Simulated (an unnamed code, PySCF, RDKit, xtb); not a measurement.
# Which structure has the formula [Si2H5O2]+?, part 3 of 3

Task: start from the formula [Si2H5O2]+ (charge +1), draw up candidate structures, narrow them down in stages, and characterise the one that lies lowest at 400 K.

xtb, the unnamed code and PySCF; isolated molecules.

**16. Electronic excitations (TD-B3LYP/def2-SVPD)**

An in-house driver calls PySCF's response routines at TD-B3LYP/def2-SVPD; it has no typed input.

Log:

```text
coarse grid: 8520 points
cycle   1  E = -731.7676815763  dE =  7.056e-01  |g| = 9.123e-01  |ddm| = 3.474e+00
cycle   2  E = -731.4185204420  dE =  3.492e-01  |g| = 1.608e+00  |ddm| = 3.170e+00
cycle   3  E = -731.9220935444  dE = -5.036e-01  |g| = 1.596e-01  |ddm| = 2.233e+00
cycle   4  E = -731.9262451749  dE = -4.152e-03  |g| = 8.521e-02  |ddm| = 2.785e-01
cycle   5  E = -731.9274921705  dE = -1.247e-03  |g| = 1.878e-02  |ddm| = 7.946e-02
cycle   6  E = -731.9275750644  dE = -8.289e-05  |g| = 1.943e-03  |ddm| = 2.997e-02
cycle   7  E = -731.9275758502  dE = -7.858e-07  |g| = 2.377e-04  |ddm| = 2.919e-03
final grid: 73128 points
cycle   8  E = -732.0334794655  dE = -1.168e-05  |g| = 1.682e-03  |ddm| = 3.661e-02
cycle   9  E = -732.0334787756  dE =  6.900e-07  |g| = 2.631e-03  |ddm| = 6.221e-03
cycle  10  E = -732.0334800378  dE = -1.262e-06  |g| = 2.737e-04  |ddm| = 3.291e-03
cycle  11  E = -732.0334800536  dE = -1.578e-08  |g| = 1.153e-04  |ddm| = 4.727e-04
cycle  12  E = -732.0334800555  dE = -1.995e-09  |g| = 5.103e-05  |ddm| = 1.135e-04
cycle  13  E = -732.0334800560  dE = -4.890e-10  |g| = 4.188e-06  |ddm| = 5.290e-05
converged SCF energy = -732.0334800560

Static polarisability (au): isotropic 47.399, principal 42.476 45.270 54.453

Singlet excitations
state   eV       nm        f      main configurations
  1   6.2653    197.9   0.00157   H->L 0.99
  2   7.5744    163.7   0.00000   H-1->L 0.66, H->L+1 0.33
  3   7.8611    157.7   0.00328   H-2->L 0.92
  4   7.9323    156.3   0.00580   H->L+2 0.91
  5   7.9896    155.2   0.00031   H-3->L 0.99
  6   7.9934    155.1   0.00000   H->L+1 0.66, H-1->L 0.33
  7   8.5463    145.1   0.00006   H-4->L 0.99
  8   8.9533    138.5   0.10382   H->L+3 0.96

Triplet excitations (Tamm-Dancoff, eV): 5.9743 6.9888 7.5445
```

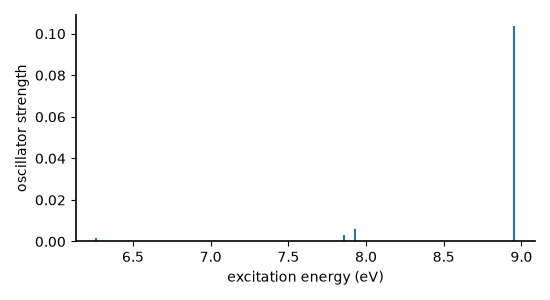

Vertical excitations as sticks.

The roots found:

| excited state | energy (eV) | strength |
| --- | --- | --- |
| 1 | 6.265 | 0.0016 |
| 2 | 7.574 | 0.0000 |
| 3 | 7.861 | 0.0033 |
| 4 | 7.932 | 0.0058 |
| 5 | 7.990 | 0.0003 |
| 6 | 7.993 | 0.0000 |
| 7 | 8.546 | 0.0001 |
| 8 | 8.953 | 0.1038 |

**17. NMR shieldings (GIAO PBE0/pcSseg-1)**

An in-house driver calls PySCF's response routines at GIAO PBE0/pcSseg-1; it has no typed input.

Log:

```text
coarse grid: 8520 points
cycle   1  E = -731.6522113926  dE =  7.059e-01  |g| = 8.700e-01  |ddm| = 2.755e+00
cycle   2  E = -731.4454335679  dE =  2.068e-01  |g| = 1.366e+00  |ddm| = 1.428e+00
cycle   3  E = -731.7860180321  dE = -3.406e-01  |g| = 1.377e-01  |ddm| = 1.007e+00
cycle   4  E = -731.7889793253  dE = -2.961e-03  |g| = 6.128e-02  |ddm| = 1.210e-01
cycle   5  E = -731.7895674174  dE = -5.881e-04  |g| = 1.627e-02  |ddm| = 4.214e-02
cycle   6  E = -731.7896157987  dE = -4.838e-05  |g| = 1.130e-03  |ddm| = 1.376e-02
cycle   7  E = -731.7896160613  dE = -2.625e-07  |g| = 2.163e-04  |ddm| = 9.788e-04
final grid: 73128 points
cycle   8  E = -731.8312606106  dE = -8.606e-06  |g| = 8.259e-03  |ddm| = 9.943e-03
cycle   9  E = -731.8312461317  dE =  1.448e-05  |g| = 1.229e-02  |ddm| = 1.115e-02
cycle  10  E = -731.8312714444  dE = -2.531e-05  |g| = 5.131e-04  |ddm| = 7.117e-03
cycle  11  E = -731.8312714833  dE = -3.892e-08  |g| = 2.523e-04  |ddm| = 4.692e-04
cycle  12  E = -731.8312714938  dE = -1.050e-08  |g| = 4.045e-05  |ddm| = 1.504e-04
cycle  13  E = -731.8312714941  dE = -2.871e-10  |g| = 3.940e-06  |ddm| = 3.792e-05
converged SCF energy = -731.8312714941

GIAO shielding tensors (ppm)
atom      isotropic    diamagn.    paramagn.     s11        s22        s33       span
  0 O      243.128     394.817    -151.688    144.739    253.070    331.576    186.836
  1 O      273.092     400.216    -127.123    182.835    283.777    352.665    169.830
  2 Si     311.838     877.410    -565.571    249.430    329.756    356.329    106.899
  3 Si     311.836     877.180    -565.344    249.422    329.756    356.330    106.908
  4 H       25.136      28.990      -3.854     22.226     22.556     30.627      8.401
  5 H       25.136      25.708      -0.571     22.226     22.556     30.627      8.401
  6 H       26.770      29.092      -2.323     18.746     19.419     42.143     23.397
  7 H       25.136      24.638       0.498     22.226     22.556     30.627      8.401
  8 H       25.136      27.920      -2.784     22.226     22.556     30.627      8.401
```

Isotropic shieldings (absolute, not shifts):

```
atoms  shielding (ppm)
   O1            243.1
   O2            273.1
  Si3            311.8
  Si4            311.8
   H5            25.14
   H6            25.14
   H7            26.77
   H8            25.14
   H9            25.14
```

**18. One electron fewer at the same geometry (PBE0/def2-TZVPD)**

File input.yaml:

```yaml
crystal:
  periodic: [false, false, false]
  atoms:
    - {symbol: O, position_ang: [-0.947102, 0.793429, 1.768648]}
    - {symbol: O, position_ang: [1.244897, 0.281328, 2.344185]}
    - {symbol: Si, position_ang: [-0.234729, -0.709912, 1.905446]}
    - {symbol: Si, position_ang: [0.297790, 1.839519, 2.145700]}
    - {symbol: H, position_ang: [0.032861, -1.413020, 0.642017]}
    - {symbol: H, position_ang: [-0.628257, -1.504559, 3.078431]}
    - {symbol: H, position_ang: [2.164192, 0.066547, 2.585452]}
    - {symbol: H, position_ang: [0.208410, 2.501040, 3.455898]}
    - {symbol: H, position_ang: [0.869512, 2.592525, 1.019496]}
basis:
  gaussian:
    orbitals: def2-TZVPD
hamiltonian:
  xc: pbe0
total_charge: 2
magnetization:
  spin_polarized: true
  initial_magnetization: 1
```

The run is started by

```bash
dft run input.yaml --threads 1 --pin off --max-ram 2610MiB --events-out events.jsonl --progress --plain --runs-dir runs
```

Log, cut to the lines that bear on the results:

```text
Warning: RAYON_NUM_THREADS=1 ignored (pool sized by the plan → 1); use --threads N
[... 2 set-up lines as earlier in the session ...]
[...]
1215 factors; their error is unknown
[...]
mean field -19901.46434603 eV, -731.3653250195 hartree, gradient 8.6e-5 eV, S^2 0.760128; 0 other end points of the search recorded, 0 dependent functions left out
reference -19901.46438194 eV, -731.3653263393 hartree; 24, 23 occupied and 187, 188 virtual orbitals, 1215 factors
Total energy: -19901.46438194 eV, -731.3653263393 hartree
```

It took 29 s on 1 thread of Intel Xeon at 2.50GHz (Skylake/Cascade Lake), shared host; peak memory 0.61 GiB.

Difference from the parent: 16.44 eV.

**19. One electron more at the same geometry (PBE0/def2-TZVPD)**

input.yaml, as its differences from that of step 18:

```diff
@@ -13,9 +13,5 @@
 basis:
-  gaussian:
-    orbitals: def2-TZVPD
-hamiltonian:
-  xc: pbe0
-total_charge: 2
-magnetization:
-  spin_polarized: true
-  initial_magnetization: 1
+  gaussian: {orbitals: def2-TZVPD}
+magnetization: {spin_polarized: true, initial_magnetization: 1}
+hamiltonian: {xc: {name: PBE0}}
+scf: {lower_state_search: "off"}
```

The run is started by

```bash
dft run input.yaml --threads 1 --pin off --max-ram 2610MiB --events-out events.jsonl --progress --plain --runs-dir runs
```

Log, cut to the lines that bear on the results:

```text
Warning: RAYON_NUM_THREADS=1 ignored (pool sized by the plan → 1); use --threads N
[... 2 set-up lines as earlier in the session ...]
[...]
1215 factors; their error is unknown
[...]
mean field -19922.72229533 eV, -732.1465402473 hartree, gradient 8.4e-6 eV, S^2 0.754537; 0 other end points of the search recorded, 0 dependent functions left out
reference -19922.72233926 eV, -732.1465418616 hartree; 25, 24 occupied and 186, 187 virtual orbitals, 1215 factors
Total energy: -19922.72233926 eV, -732.1465418616 hartree
Checks for a lower state left out: stability, starts, cluster_reference, orbital_swaps, neighbouring_geometries, increment
```

It took 19 s on 1 thread of Intel Xeon at 2.50GHz (Skylake/Cascade Lake), shared host; peak memory 0.55 GiB.

Parent less the species with the added electron: 4.82 eV.

**20. The triplet at the same geometry (PBE0/def2-TZVPD)**

input.yaml, as its differences from that of step 19:

```diff
@@ -13,5 +13,9 @@
 basis:
-  gaussian: {orbitals: def2-TZVPD}
-magnetization: {spin_polarized: true, initial_magnetization: 1}
-hamiltonian: {xc: {name: PBE0}}
-scf: {lower_state_search: "off"}
+  gaussian:
+    orbitals: def2-TZVPD
+total_charge: 1
+magnetization:
+  spin_polarized: true
+  initial_magnetization: 2
+hamiltonian:
+  xc: pbe0
```

The run is started by

```bash
dft run input.yaml --threads 1 --pin off --max-ram 2610MiB --events-out events.jsonl --progress --plain --runs-dir runs
```

Log, cut to the lines that bear on the results:

```text
Warning: RAYON_NUM_THREADS=1 ignored (pool sized by the plan → 1); use --threads N
[... 2 set-up lines as earlier in the session ...]
[...]
1215 factors; their error is unknown
[...]
mean field -19911.78160831 eV, -731.7444774152 hartree, gradient 2.4e-5 eV, S^2 2.009033; 4 other end points of the search recorded, 0 dependent functions left out
reference -19911.78165450 eV, -731.7444791125 hartree; 25, 23 occupied and 186, 188 virtual orbitals, 1215 factors
Total energy: -19911.78165450 eV, -731.7444791125 hartree
```

Run time: 85 s. Hardware: 1 thread of Intel Xeon at 2.50GHz (Skylake/Cascade Lake), shared host; peak memory 0.87 GiB.

It lies 6.12 eV above the singlet.

**21. Stability of the closed-shell solution (PBE0/def2-SVP)**

File calc.py:

```python
from pyscf import gto, dft

mol = gto.M(
    atom='''
O     -0.947102     0.793429     1.768648
O      1.244897     0.281328     2.344185
Si    -0.234729    -0.709912     1.905446
Si     0.297790     1.839519     2.145700
H      0.032861    -1.413020     0.642017
H     -0.628257    -1.504559     3.078431
H      2.164192     0.066547     2.585452
H      0.208410     2.501040     3.455898
H      0.869512     2.592525     1.019496
''',
    charge=1,
    verbose=3,
    max_memory=1860,
    basis='def2-svp',
)

mf = dft.RKS(mol)
mf.xc = 'pbe0'
mf = mf.density_fit(auxbasis='def2-universal-jkfit')
mf.grids.level = 3
mf.max_cycle = 100
mf.kernel()
if not mf.converged:
    mf = mf.newton().run(mf.mo_coeff, mf.mo_occ)

etot = mf.e_tot
print(f'total energy: {etot:.8f} hartree')
mo_i, mo_e, stable_i, stable_e = mf.stability(internal=True, external=True, return_status=True)
print('stable: internal', stable_i, 'external', stable_e)
```

The run is started by

```bash
OMP_NUM_THREADS=1 python calc.py
```

Log:

```text
converged SCF energy = -731.568313903433
total energy: -731.56831390 hartree
<class 'pyscf.df.df_jk.DFRKS'> wavefunction is stable in the internal stability analysis
<class 'pyscf.df.df_jk.DFRKS'> wavefunction is stable in the real -> complex stability analysis
<class 'pyscf.df.df_jk.DFRKS'> wavefunction is stable in the RHF/RKS -> UHF/UKS stability analysis
stable: internal True external True
```

**22. Outcome**

This closing draws on all 3 parts.

| quantity | value |
| --- | --- |
| lowest structure found | [O]1[SiH2][OH][SiH2]1 ‡, singlet, C2v |
| next finalist | O[SiH+]O[SiH3], singlet, 7.9 kcal/mol higher in G |
| share at equilibrium, among the finalists | 100.0 % |
| funnel | 54 starts, 40 minima at GFN2-xTB, 8 screening runs, 3 rescued, 3 relaxed, 3 ranked |
| harmonic wavenumbers, lowest and highest (B3LYP-D3(BJ)/def2-SVP) | 180 and 3747 cm⁻¹ |
| rotational constants, same geometry | 0.3075, 0.141, 0.1044 cm⁻¹ |
| HOMO energy (PBE0/def2-TZVPD) | -14.30 eV |
| LUMO energy (PBE0/def2-TZVPD) | -6.45 eV |
| HOMO–LUMO gap (PBE0/def2-TZVPD) | 7.86 eV |
| lowest excitation (TD-B3LYP/def2-SVPD) | 6.27 eV (f = 0.002) |
| lowest triplet excitation, same level, Tamm-Dancoff | 5.97 eV |
| vertical ionisation energy | 16.44 eV |
| vertical recombination energy (electron added) | 4.82 eV |
| vertical triplet less singlet | +6.12 eV |

In words: The lowest structure found is `[O]1[SiH2][OH][SiH2]1` ‡. Among the finalists first place is clear (7.9 kcal/mol); structures outside the list aren't covered. HF/STO-3G, r2SCAN-D4/def2-SVP, B3LYP-D3(BJ)/def2-SVP, HF/def2-SVP and MP2/def2-SVP already put its bonding pattern lowest among the structures in one piece; GFN2-xTB favours the singlet [OH][SiH2][O][SiH2] ‡ (c253b, not a finalist). Lowest found is not proven lowest: the search is finite, and each finalist counts with one conformer. Patterns outside the rules of the enumeration were met only by chance.

‡ marks the bonded skeleton alone, with all bonds drawn single: no Lewis structure was assigned that passes a check against the bond lengths.
